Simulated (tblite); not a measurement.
Geometry relaxation of C2H4F4PSi (part 2 of 2)

C2H4F4PSi, multiplicity 2; GFN2-xTB geometry optimisation, gas phase (tblite 0.8.0). It belongs to a series of runs on one base structure; here: H removed from sp3 C.

Geometry of the input (Å):
```
F  0.1658  2.9176  0.6068
C  -0.2624  1.6887  1.0251
Si 0.1872  0.3020  -0.1197
P  1.7599  -1.0104  0.6528
C  -1.2622  -0.7812  -0.5661
F  -0.9321  -2.1125  -0.4100
F  -1.5499  -0.5700  -1.9111
F  -2.3457  -0.5114  0.2480
H  -1.3150  1.6849  1.3228
H  0.6822  0.8960  -1.3557
H  3.0372  -0.3649  0.7600
H  1.8364  -2.1394  -0.2788
```

Trajectory as extended XYZ, continued
```
12
Properties=species:S:1:pos:R:3:forces:R:3 step=38 energy=-800.39881
F     0.3523    2.8218    0.9876   -0.0030  -0.0270   0.0040
C    -0.3720    1.7184    0.7712    0.0000   0.0240  -0.0050
Si    0.3144    0.3551   -0.2651   -0.0050  -0.0230   0.0220
P     1.6472   -1.0742    0.8555    0.0040  -0.0050   0.0250
C    -1.2258   -0.7974   -0.5839   -0.0170   0.0130  -0.0090
F    -0.9194   -2.1025   -0.4082   -0.0030   0.0230  -0.0140
F    -1.6983   -0.6920   -1.8388   -0.0060  -0.0180  -0.0010
F    -2.2646   -0.5462    0.2333    0.0010   0.0020   0.0050
H    -1.2769    1.7140    1.3630    0.0060   0.0070  -0.0150
H     0.7232    0.8379   -1.5904    0.0020  -0.0230   0.0220
H     2.8139   -0.3425    0.6857    0.0130   0.0220  -0.0010
H     1.9073   -1.8933   -0.2359    0.0080   0.0050  -0.0320
12
Properties=species:S:1:pos:R:3:forces:R:3 step=40 energy=-800.39916
F     0.3623    2.8125    1.0007    0.0180   0.0070   0.0020
C    -0.3715    1.7203    0.7671   -0.0100  -0.0170  -0.0090
Si    0.3118    0.3549   -0.2692    0.0210  -0.0020   0.0260
P     1.6445   -1.0712    0.8558    0.0340  -0.0210  -0.0130
C    -1.2269   -0.7974   -0.5847   -0.0220  -0.0020  -0.0060
F    -0.9197   -2.1019   -0.4088    0.0100   0.0020  -0.0060
F    -1.7027   -0.6954   -1.8381   -0.0180  -0.0030  -0.0170
F    -2.2628   -0.5470    0.2358   -0.0170   0.0110   0.0080
H    -1.2779    1.7169    1.3563   -0.0060   0.0080  -0.0120
H     0.7204    0.8355   -1.5957    0.0010  -0.0250   0.0260
H     2.8118   -0.3368    0.6910   -0.0100   0.0120   0.0000
H     1.9119   -1.8910   -0.2362   -0.0010   0.0310   0.0020
12
Properties=species:S:1:pos:R:3:forces:R:3 step=42 energy=-800.39982
F     0.3784    2.7974    1.0205    0.0360   0.0400   0.0000
C    -0.3708    1.7228    0.7607   -0.0160  -0.0510  -0.0020
Si    0.3098    0.3531   -0.2721    0.0050  -0.0040   0.0200
P     1.6444   -1.0690    0.8565    0.0360  -0.0160  -0.0240
C    -1.2314   -0.7973   -0.5864    0.0060  -0.0070   0.0030
F    -0.9203   -2.1008   -0.4109    0.0100  -0.0170   0.0100
F    -1.7116   -0.7010   -1.8385   -0.0260   0.0240  -0.0040
F    -2.2630   -0.5477    0.2401   -0.0200   0.0090  -0.0150
H    -1.2807    1.7235    1.3440   -0.0190   0.0070  -0.0120
H     0.7172    0.8287   -1.6004    0.0080  -0.0200   0.0190
H     2.8086   -0.3272    0.6984   -0.0190   0.0070   0.0010
H     1.9206   -1.8832   -0.2380   -0.0010   0.0290   0.0060
12
Properties=species:S:1:pos:R:3:forces:R:3 step=44 energy=-800.40088
F     0.4013    2.7760    1.0422    0.0350   0.0520   0.0010
C    -0.3696    1.7236    0.7563   -0.0140  -0.0540   0.0090
Si    0.3064    0.3473   -0.2701   -0.0300  -0.0340   0.0070
P     1.6528   -1.0682    0.8555   -0.0050  -0.0010   0.0030
C    -1.2420   -0.7989   -0.5869    0.0460  -0.0020   0.0090
F    -0.9281   -2.1024   -0.4152    0.0000  -0.0170   0.0240
F    -1.7250   -0.7036   -1.8385   -0.0170   0.0460   0.0270
F    -2.2717   -0.5506    0.2435    0.0050   0.0020  -0.0420
H    -1.2904    1.7418    1.3221   -0.0200   0.0050  -0.0130
H     0.7151    0.8179   -1.5996    0.0120  -0.0170   0.0080
H     2.8111   -0.3161    0.7086   -0.0170   0.0260  -0.0040
H     1.9413   -1.8673   -0.2440    0.0050  -0.0050  -0.0270
12
Properties=species:S:1:pos:R:3:forces:R:3 step=45 energy=-800.40137
F     0.4096    2.7688    1.0476    0.0130   0.0280  -0.0020
C    -0.3691    1.7223    0.7568   -0.0020  -0.0260   0.0170
Si    0.3044    0.3432   -0.2670   -0.0300  -0.0370   0.0010
P     1.6588   -1.0688    0.8546   -0.0240   0.0010   0.0130
C    -1.2467   -0.8000   -0.5863    0.0450  -0.0010   0.0080
F    -0.9332   -2.1040   -0.4168   -0.0070  -0.0120   0.0220
F    -1.7302   -0.7021   -1.8380   -0.0010   0.0440   0.0330
F    -2.2775   -0.5523    0.2431    0.0190   0.0000  -0.0370
H    -1.2960    1.7516    1.3121   -0.0120   0.0030  -0.0130
H     0.7153    0.8131   -1.5962    0.0100  -0.0190   0.0050
H     2.8143   -0.3121    0.7122   -0.0180   0.0360  -0.0080
H     1.9516   -1.8604   -0.2482    0.0060  -0.0170  -0.0390
12
Properties=species:S:1:pos:R:3:forces:R:3 step=47 energy=-800.40213
F     0.4131    2.7672    1.0441   -0.0300  -0.0320  -0.0070
C    -0.3686    1.7186    0.7614    0.0230   0.0320   0.0200
Si    0.3016    0.3357   -0.2586    0.0050  -0.0060  -0.0040
P     1.6681   -1.0723    0.8539   -0.0260  -0.0080   0.0030
C    -1.2503   -0.8013   -0.5850    0.0080  -0.0050   0.0070
F    -0.9399   -2.1061   -0.4176   -0.0190  -0.0060   0.0030
F    -1.7336   -0.6953   -1.8361    0.0350   0.0200   0.0140
F    -2.2851   -0.5533    0.2389    0.0240   0.0010   0.0080
H    -1.3030    1.7622    1.3030    0.0000   0.0030  -0.0080
H     0.7183    0.8062   -1.5860    0.0070  -0.0190   0.0000
H     2.8192   -0.3077    0.7127   -0.0330   0.0330  -0.0110
H     1.9612   -1.8544   -0.2568    0.0060  -0.0110  -0.0240
12
Properties=species:S:1:pos:R:3:forces:R:3 step=49 energy=-800.40258
F     0.4082    2.7718    1.0377   -0.0190  -0.0220  -0.0020
C    -0.3688    1.7182    0.7630    0.0090   0.0120   0.0080
Si    0.3017    0.3336   -0.2550    0.0250   0.0240   0.0030
P     1.6681   -1.0751    0.8542    0.0040  -0.0170  -0.0220
C    -1.2477   -0.8011   -0.5845   -0.0110  -0.0070   0.0120
F    -0.9402   -2.1064   -0.4166   -0.0200  -0.0120  -0.0080
F    -1.7299   -0.6914   -1.8351    0.0370   0.0050  -0.0110
F    -2.2831   -0.5517    0.2372    0.0020   0.0030   0.0350
H    -1.3028    1.7600    1.3058    0.0030   0.0050  -0.0070
H     0.7211    0.8030   -1.5814    0.0090  -0.0130  -0.0090
H     2.8166   -0.3053    0.7092   -0.0440   0.0100  -0.0070
H     1.9581   -1.8564   -0.2605    0.0040   0.0120   0.0080
12
Properties=species:S:1:pos:R:3:forces:R:3 step=51 energy=-800.40347
F     0.4203    2.7590    1.0524   -0.0090   0.0030   0.0020
C    -0.3677    1.7194    0.7600   -0.0260  -0.0310   0.0130
Si    0.3000    0.3291   -0.2535    0.0170   0.0340   0.0140
P     1.6677   -1.0780    0.8523    0.0370  -0.0150  -0.0370
C    -1.2487   -0.8032   -0.5826   -0.0100   0.0010   0.0190
F    -0.9474   -2.1099   -0.4173   -0.0100  -0.0110  -0.0180
F    -1.7304   -0.6869   -1.8326    0.0180  -0.0080  -0.0170
F    -2.2810   -0.5511    0.2417   -0.0250   0.0050   0.0340
H    -1.3085    1.7690    1.2926    0.0380   0.0060  -0.0260
H     0.7243    0.7878   -1.5814    0.0100   0.0010  -0.0200
H     2.8040   -0.2879    0.7120   -0.0400  -0.0170   0.0020
H     1.9685   -1.8479   -0.2696    0.0020   0.0300   0.0330
12
Properties=species:S:1:pos:R:3:forces:R:3 step=53 energy=-800.40415
F     0.4373    2.7402    1.0720   -0.0050   0.0140   0.0030
C    -0.3644    1.7171    0.7601   -0.0250  -0.0250   0.0100
Si    0.2980    0.3240   -0.2523   -0.0080  -0.0010   0.0040
P     1.6717   -1.0800    0.8487    0.0070  -0.0020  -0.0030
C    -1.2546   -0.8060   -0.5793    0.0020   0.0100   0.0130
F    -0.9589   -2.1146   -0.4198   -0.0020   0.0040  -0.0140
F    -1.7340   -0.6829   -1.8302    0.0010  -0.0080   0.0080
F    -2.2854   -0.5534    0.2475   -0.0130   0.0070   0.0030
H    -1.3165    1.7865    1.2697    0.0370  -0.0040  -0.0230
H     0.7261    0.7732   -1.5830    0.0010   0.0050  -0.0110
H     2.7937   -0.2716    0.7182   -0.0020  -0.0040   0.0080
H     1.9882   -1.8331   -0.2778    0.0060   0.0050   0.0020
12
Properties=species:S:1:pos:R:3:forces:R:3 step=55 energy=-800.40429
F     0.4429    2.7339    1.0783   -0.0070   0.0040   0.0010
C    -0.3614    1.7137    0.7627   -0.0040   0.0000  -0.0010
Si    0.2973    0.3218   -0.2528   -0.0030  -0.0070  -0.0040
P     1.6735   -1.0802    0.8477   -0.0080   0.0010   0.0050
C    -1.2573   -0.8062   -0.5780    0.0010   0.0030   0.0050
F    -0.9619   -2.1151   -0.4211   -0.0010   0.0020  -0.0040
F    -1.7364   -0.6824   -1.8291   -0.0020   0.0010   0.0090
F    -2.2885   -0.5545    0.2489    0.0000   0.0070  -0.0030
H    -1.3187    1.7932    1.2589    0.0120  -0.0080  -0.0060
H     0.7232    0.7719   -1.5848   -0.0010  -0.0020  -0.0020
H     2.7924   -0.2678    0.7220    0.0060   0.0040   0.0080
H     1.9961   -1.8290   -0.2790    0.0070  -0.0040  -0.0090
12
Properties=species:S:1:pos:R:3:forces:R:3 step=57 energy=-800.40432
F     0.4439    2.7327    1.0801   -0.0070  -0.0010  -0.0010
C    -0.3604    1.7128    0.7631    0.0070   0.0050  -0.0060
Si    0.2972    0.3212   -0.2534    0.0050   0.0010  -0.0030
P     1.6731   -1.0801    0.8476    0.0020  -0.0020  -0.0030
C    -1.2575   -0.8060   -0.5776   -0.0020  -0.0020   0.0010
F    -0.9619   -2.1149   -0.4215   -0.0020  -0.0010   0.0010
F    -1.7370   -0.6825   -1.8284   -0.0040   0.0050   0.0020
F    -2.2886   -0.5542    0.2493   -0.0010   0.0050   0.0010
H    -1.3185    1.7937    1.2563   -0.0020  -0.0080   0.0030
H     0.7218    0.7718   -1.5858    0.0000  -0.0030  -0.0010
H     2.7918   -0.2664    0.7235    0.0000  -0.0020   0.0070
H     1.9976   -1.8288   -0.2793    0.0050   0.0020  -0.0010
12
Properties=species:S:1:pos:R:3:forces:R:3 step=59 energy=-800.40436
F     0.4441    2.7319    1.0820   -0.0010   0.0030  -0.0020
C    -0.3598    1.7130    0.7617   -0.0040  -0.0010  -0.0020
Si    0.2973    0.3207   -0.2543    0.0060   0.0040   0.0010
P     1.6726   -1.0803    0.8473    0.0120  -0.0050  -0.0100
C    -1.2577   -0.8059   -0.5770   -0.0020   0.0010  -0.0040
F    -0.9623   -2.1150   -0.4219   -0.0060   0.0010   0.0080
F    -1.7378   -0.6820   -1.8274   -0.0060   0.0060  -0.0060
F    -2.2884   -0.5529    0.2499    0.0010  -0.0020   0.0050
H    -1.3182    1.7925    1.2549    0.0000  -0.0070   0.0000
H     0.7214    0.7706   -1.5868    0.0010  -0.0020  -0.0050
H     2.7907   -0.2650    0.7256   -0.0050  -0.0070   0.0070
H     1.9994   -1.8283   -0.2801    0.0040   0.0090   0.0080
12
Properties=species:S:1:pos:R:3:forces:R:3 step=61 energy=-800.40443
F     0.4436    2.7311    1.0843    0.0050   0.0060  -0.0060
C    -0.3595    1.7135    0.7587   -0.0130  -0.0090   0.0060
Si    0.2980    0.3197   -0.2549    0.0010   0.0010   0.0030
P     1.6735   -1.0815    0.8462    0.0050  -0.0060  -0.0030
C    -1.2589   -0.8058   -0.5758    0.0000   0.0100  -0.0100
F    -0.9651   -2.1156   -0.4224   -0.0120   0.0110   0.0140
F    -1.7400   -0.6800   -1.8257   -0.0040   0.0040  -0.0120
F    -2.2892   -0.5506    0.2511    0.0090  -0.0130   0.0090
H    -1.3180    1.7903    1.2526    0.0010  -0.0050  -0.0020
H     0.7221    0.7674   -1.5879    0.0020  -0.0010  -0.0080
H     2.7900   -0.2638    0.7298    0.0000  -0.0030   0.0060
H     2.0048   -1.8254   -0.2822    0.0050   0.0060   0.0030
12
Properties=species:S:1:pos:R:3:forces:R:3 step=63 energy=-800.40455
F     0.4421    2.7309    1.0852    0.0040   0.0000  -0.0100
C    -0.3591    1.7129    0.7560   -0.0060  -0.0120   0.0070
Si    0.2994    0.3175   -0.2549   -0.0050  -0.0030  -0.0020
P     1.6761   -1.0845    0.8445   -0.0120  -0.0010   0.0140
C    -1.2612   -0.8049   -0.5744    0.0010   0.0140  -0.0080
F    -0.9711   -2.1156   -0.4222   -0.0100   0.0160   0.0070
F    -1.7433   -0.6756   -1.8238    0.0020  -0.0030  -0.0090
F    -2.2907   -0.5480    0.2533    0.0150  -0.0100   0.0100
H    -1.3184    1.7869    1.2483   -0.0050   0.0000   0.0030
H     0.7228    0.7632   -1.5891    0.0010  -0.0010  -0.0040
H     2.7899   -0.2629    0.7367    0.0070   0.0060   0.0050
H     2.0148   -1.8206   -0.2857    0.0070  -0.0060  -0.0130
12
Properties=species:S:1:pos:R:3:forces:R:3 step=64 energy=-800.40462
F     0.4407    2.7313    1.0846    0.0030  -0.0030  -0.0100
C    -0.3586    1.7119    0.7552   -0.0020  -0.0120   0.0050
Si    0.3003    0.3162   -0.2550   -0.0050  -0.0030  -0.0060
P     1.6773   -1.0864    0.8436   -0.0150   0.0020   0.0150
C    -1.2623   -0.8038   -0.5739    0.0010   0.0100  -0.0030
F    -0.9747   -2.1150   -0.4216   -0.0040   0.0120  -0.0020
F    -1.7449   -0.6728   -1.8230    0.0030  -0.0070  -0.0030
F    -2.2909   -0.5467    0.2548    0.0120   0.0000   0.0090
H    -1.3187    1.7844    1.2459   -0.0080   0.0030   0.0070
H     0.7227    0.7611   -1.5899    0.0020  -0.0020  -0.0010
H     2.7899   -0.2625    0.7409    0.0070   0.0070   0.0050
H     2.0204   -1.8184   -0.2877    0.0060  -0.0080  -0.0160
12
Properties=species:S:1:pos:R:3:forces:R:3 step=66 energy=-800.40470
F     0.4381    2.7329    1.0820    0.0020  -0.0060  -0.0090
C    -0.3582    1.7103    0.7552   -0.0020  -0.0090   0.0010
Si    0.3013    0.3154   -0.2555    0.0000  -0.0010  -0.0060
P     1.6774   -1.0882    0.8432   -0.0040   0.0020   0.0000
C    -1.2626   -0.8020   -0.5738    0.0000   0.0000   0.0040
F    -0.9773   -2.1134   -0.4208    0.0060   0.0000  -0.0110
F    -1.7456   -0.6706   -1.8227   -0.0010  -0.0070   0.0040
F    -2.2897   -0.5451    0.2567    0.0020   0.0130   0.0030
H    -1.3186    1.7805    1.2455   -0.0080   0.0070   0.0110
H     0.7226    0.7598   -1.5910    0.0040  -0.0010   0.0000
H     2.7897   -0.2624    0.7447   -0.0020   0.0000   0.0040
H     2.0242   -1.8179   -0.2896    0.0030   0.0010  -0.0020
12
Properties=species:S:1:pos:R:3:forces:R:3 step=68 energy=-800.40476
F     0.4346    2.7356    1.0773    0.0010  -0.0060  -0.0060
C    -0.3590    1.7092    0.7557   -0.0060  -0.0040   0.0020
Si    0.3020    0.3159   -0.2562    0.0020   0.0000   0.0000
P     1.6765   -1.0889    0.8432    0.0060  -0.0020  -0.0130
C    -1.2619   -0.8008   -0.5738    0.0010  -0.0050   0.0010
F    -0.9771   -2.1122   -0.4209    0.0070  -0.0070  -0.0050
F    -1.7450   -0.6703   -1.8227   -0.0070   0.0000   0.0040
F    -2.2880   -0.5431    0.2577   -0.0010   0.0110  -0.0020
H    -1.3182    1.7770    1.2493    0.0010   0.0050   0.0060
H     0.7239    0.7598   -1.5913    0.0040   0.0020  -0.0020
H     2.7900   -0.2637    0.7459   -0.0080  -0.0060   0.0030
H     2.0234   -1.8192   -0.2903    0.0000   0.0110   0.0120
12
Properties=species:S:1:pos:R:3:forces:R:3 step=70 energy=-800.40482
F     0.4318    2.7367    1.0731   -0.0030  -0.0080  -0.0050
C    -0.3602    1.7075    0.7555   -0.0020   0.0040   0.0040
Si    0.3028    0.3154   -0.2567   -0.0010   0.0000   0.0030
P     1.6768   -1.0904    0.8423    0.0030  -0.0020  -0.0070
C    -1.2622   -0.7998   -0.5732    0.0020  -0.0050  -0.0060
F    -0.9788   -2.1116   -0.4217    0.0020  -0.0040   0.0060
F    -1.7463   -0.6689   -1.8216   -0.0100   0.0040   0.0000
F    -2.2872   -0.5396    0.2592    0.0040  -0.0010  -0.0050
H    -1.3185    1.7741    1.2517    0.0090   0.0030   0.0000
H     0.7266    0.7577   -1.5918    0.0010   0.0040   0.0000
H     2.7898   -0.2644    0.7494   -0.0060  -0.0020   0.0030
H     2.0268   -1.8173   -0.2921    0.0000   0.0070   0.0070
12
Properties=species:S:1:pos:R:3:forces:R:3 step=72 energy=-800.40485
F     0.4335    2.7334    1.0748   -0.0040  -0.0070  -0.0040
C    -0.3601    1.7063    0.7547    0.0040   0.0050   0.0020
Si    0.3028    0.3141   -0.2576   -0.0030   0.0010  -0.0010
P     1.6773   -1.0914    0.8411   -0.0050   0.0010   0.0060
C    -1.2635   -0.7997   -0.5729    0.0010  -0.0020  -0.0060
F    -0.9812   -2.1119   -0.4221   -0.0010  -0.0010   0.0050
F    -1.7497   -0.6676   -1.8204   -0.0060   0.0020  -0.0020
F    -2.2871   -0.5379    0.2607    0.0060  -0.0060  -0.0020
H    -1.3193    1.7748    1.2486    0.0080   0.0020   0.0000
H     0.7270    0.7552   -1.5933    0.0000   0.0040   0.0040
H     2.7884   -0.2628    0.7540   -0.0010   0.0040   0.0030
H     2.0331   -1.8133   -0.2936    0.0020  -0.0030  -0.0060
```

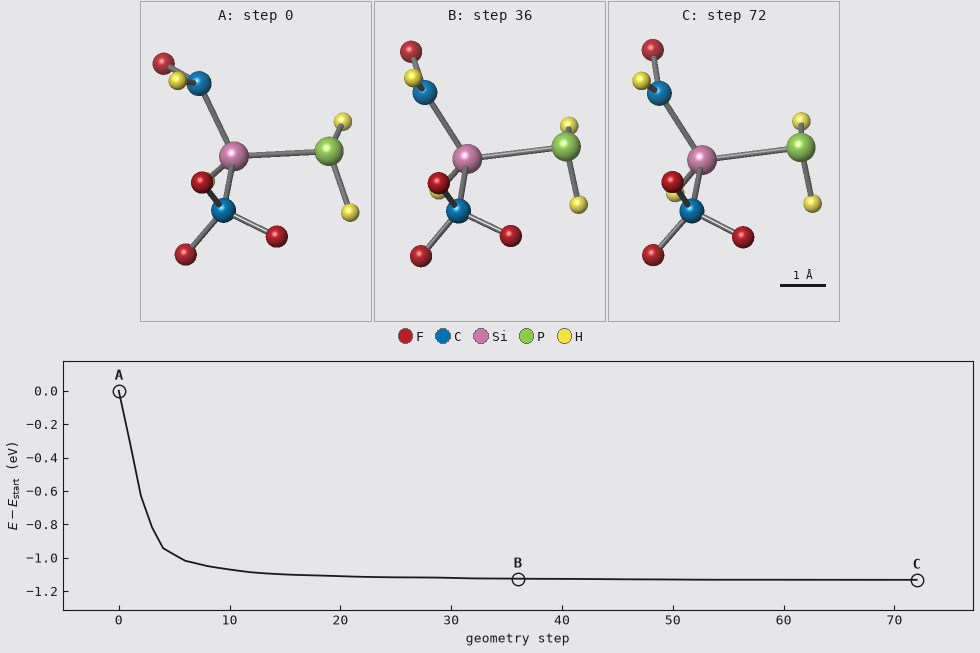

Frames of the relaxation (ball-and-stick view, seen at a tilt) above the curves, on which the letters mark them (steps are counted from 0).

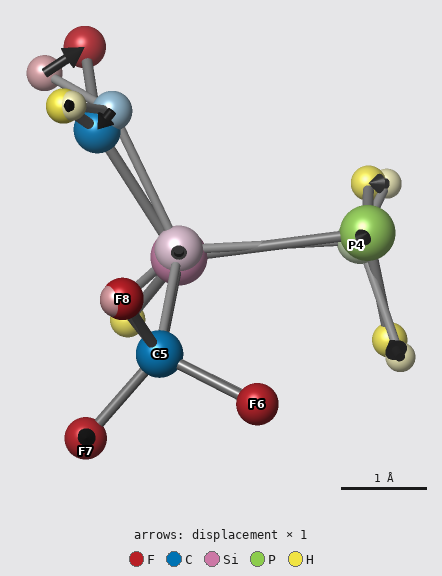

Start (faint) and end (solid) with the displacements as black arrows, at true length (ball-and-stick view, seen at a tilt). The two geometries are laid on each other by the best rigid fit. F1 moves most after the best rigid fit: 0.57 Å. By element the largest moves are F 0.57 Å, H 0.37 Å, C 0.29 Å, P 0.22 Å, Si 0.18 Å. Among the contacts that change: Si3–C5 1.864 → 1.948 Å, P4–H12 1.466 → 1.391 Å, Si3–P4 2.189 → 2.252 Å, P4–H11 1.435 → 1.389 Å. Among the angles that change: Si3–P4–H11 113.3° → 94.9°, H11–P4–H12 110.3° → 93.1°, Si3–C2–H9 113.5° → 128.1°. After 72 geometry steps the energy has fallen by 1.132 eV. The largest force component goes from 2.1 to 0.008 eV/Å. (Atoms are counted from 1 in the order of the input.)

Summary

- outcome: converged
- total energy: −800.4048 eV
- wall time: 0.52 s
- peak memory: 0.18 GiB

Hardware used: one thread of Arm Neoverse V1. The host was shared with other jobs.
